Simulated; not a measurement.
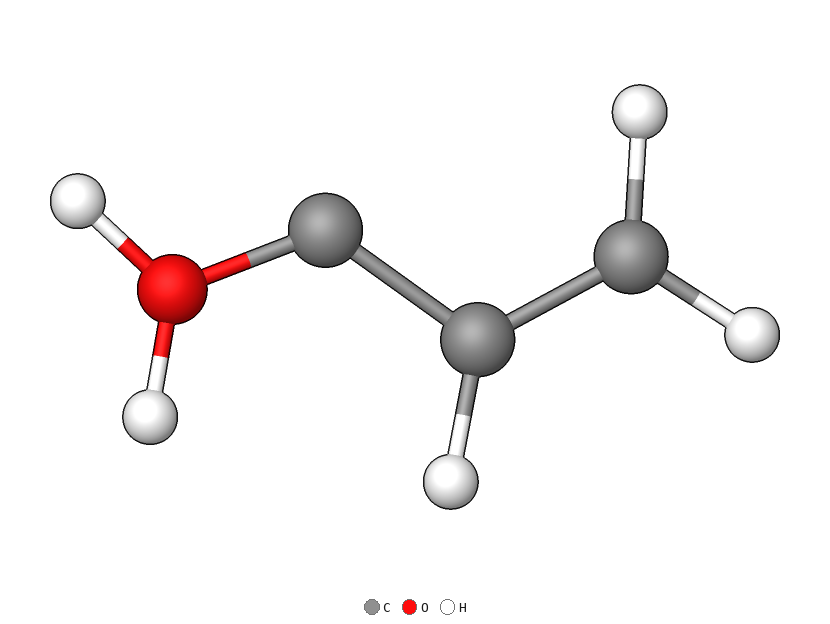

The picture shows the input geometry.

The calculation was set up as follows.

```yaml
crystal:
  periodic: [false, false, false]
  atoms:
    - {symbol: C, position_ang: [-0.185882, 1.564581, -0.690022]}
    - {symbol: C, position_ang: [0.146503, 0.300875, -0.525684]}
    - {symbol: O, position_ang: [0.015473, -1.470078, 0.991544]}
    - {symbol: C, position_ang: [-0.229344, -0.290086, 0.696380]}
    - {symbol: H, position_ang: [0.080155, 2.065288, -1.612562]}
    - {symbol: H, position_ang: [-0.719176, 2.119541, 0.072793]}
    - {symbol: H, position_ang: [0.673983, -0.362201, -1.200510]}
    - {symbol: H, position_ang: [-0.292739, -1.766144, 1.862319]}
    - {symbol: H, position_ang: [0.488954, -2.052520, 0.377152]}
basis:
  gaussian: {orbitals: def2-SVP}
total_charge: 1
hamiltonian: {xc: pbe, dispersion: d4}
relax: {f_tol: 0.03, max_steps: 250}
```

Command:

```sh
dft run in.yaml --threads 2 --pin off --events-out ev --progress --plain --max-ram 4352MiB
```

What the program printed (its end):

```
907 factors; their error is unknown
mean field -5217.23248726 eV, -191.7297575397 hartree, gradient 2.7e-5 eV, S^2 0.000000; 1 other end points of the search recorded, 0 dependent functions left out
the calculation of the forces begins
reference -5217.23251655 eV, -191.7297586159 hartree; 15, 15 occupied and 66, 66 virtual orbitals, 907 factors
Total energy: -5217.33719792 eV, -191.7336055853 hartree
Atom 0 at    -0.177633     1.602423    -0.734157 Å, force    -0.000701    -0.003591     0.005243 eV/Å
Atom 1 at     0.113268     0.291013    -0.447670 Å, force     0.000794     0.001464    -0.002004 eV/Å
Atom 2 at     0.032639    -1.523521     0.991791 Å, force     0.003376    -0.005372    -0.002994 eV/Å
Atom 3 at    -0.338375    -0.139859     0.826448 Å, force    -0.001915    -0.000876     0.003100 eV/Å
Atom 4 at     0.115967     2.066836    -1.690794 Å, force    -0.000230     0.003736    -0.002378 eV/Å
Atom 5 at    -0.719155     2.218016     0.004995 Å, force     0.000960     0.000487    -0.003267 eV/Å
Atom 6 at     0.657675    -0.340248    -1.182018 Å, force     0.000451     0.001579    -0.001441 eV/Å
Atom 7 at    -0.231299    -1.937424     1.848163 Å, force    -0.001183     0.002739     0.002295 eV/Å
Atom 8 at     0.524839    -2.127980     0.354651 Å, force    -0.001552    -0.000165     0.001446 eV/Å
Dipole moment:     0.249608    -0.725869    -0.031210 e Å
```

The calculation behind this (9 atoms in its input) took 7.5 s of wall time on 2 threads of Arm Neoverse V2. The host was shared, so the time is rough. The program was a development build.
